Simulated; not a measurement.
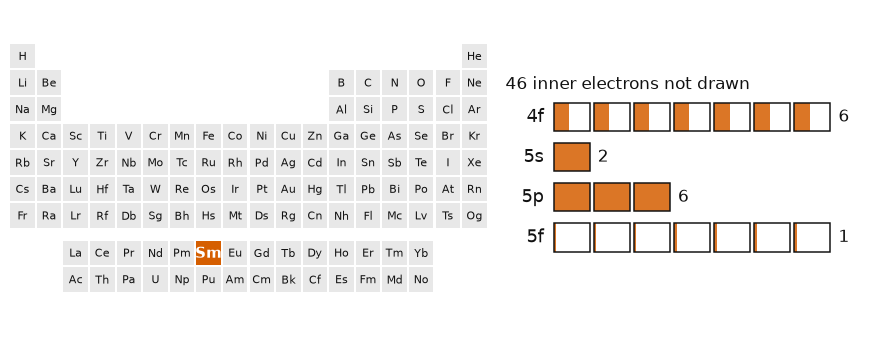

**Figure 1.** Left, the place of samarium in the periodic table; right, the outer shells as the input fills them: a box for each of the 2l + 1 orbitals, shaded by the share of the shell that is filled, with the electron count at the right.

**Run report: Sm⁺, atomic calculation**

Sm⁺, configuration [Xe] 4f6 5f1. Level asked for: scalar-relativistic Kohn-Sham, r2SCAN, spin-polarised, spherical densities, finite nucleus (a radial solver).

**Input file**
```
Z 62
configuration [Xe] 4f6 5f1
relativity scalar-relativistic
functional r2scan,r2scan
spin polarised
nucleus finite rms 5.0819 fm
c 137.035999084
```

Energies in input and log are in hartree, lengths in bohr (the nuclear radius in fm).

**Output**
```
1s      1   1.0000       -1718.17937757
2s      1   1.0000        -281.79728758
2p      1   3.0000        -251.28855302
3s      1   1.0000         -62.30815311
3p      1   3.0000         -52.71879029
3d      1   5.0000         -39.73093150
4s      1   1.0000         -12.86811061
4p      1   3.0000          -9.70328581
4d      1   5.0000          -5.24661291
4f      1   6.0000          -0.50005370
5s      1   1.0000          -2.04092796
5p      1   3.0000          -1.27212370
5f      1   1.0000          -0.08954691
1s      2   1.0000       -1718.17919609
2s      2   1.0000        -281.79822486
2p      2   3.0000        -251.28890215
3s      2   1.0000         -62.22206051
3p      2   3.0000         -52.63252707
3d      2   5.0000         -39.66353483
4s      2   1.0000         -12.64498360
4p      2   3.0000          -9.47718253
4d      2   5.0000          -5.01635031
4f      2   0.0000          -1.62067255
5s      2   1.0000          -1.91973576
5p      2   3.0000          -1.18473704
5f      2   0.0000          -0.16793872
Etot -10427.44891867791
Ekin 11145.570000866895
Encl -25363.59467322282
Eh 4026.453324149843
Exc -235.87757047183095
err 9.298539005888719e-05
it 170
```

**Outcome**

| quantity | value |
| --- | --- |
| outcome | not converged |
| total energy | −10427.4489 hartree |
| kinetic energy | 11145.5700 hartree |
| electron–nucleus energy | −25363.5947 hartree |
| Hartree energy | 4026.4533 hartree |
| exchange–correlation energy | −235.877570 hartree |
| SCF iterations | 170 |
| hardware | 1 CPU thread, shared host |
| wall time | 4.1 s |

**Diagnosis**

The run did not meet its convergence test in 170 iterations, so its last values are not results.
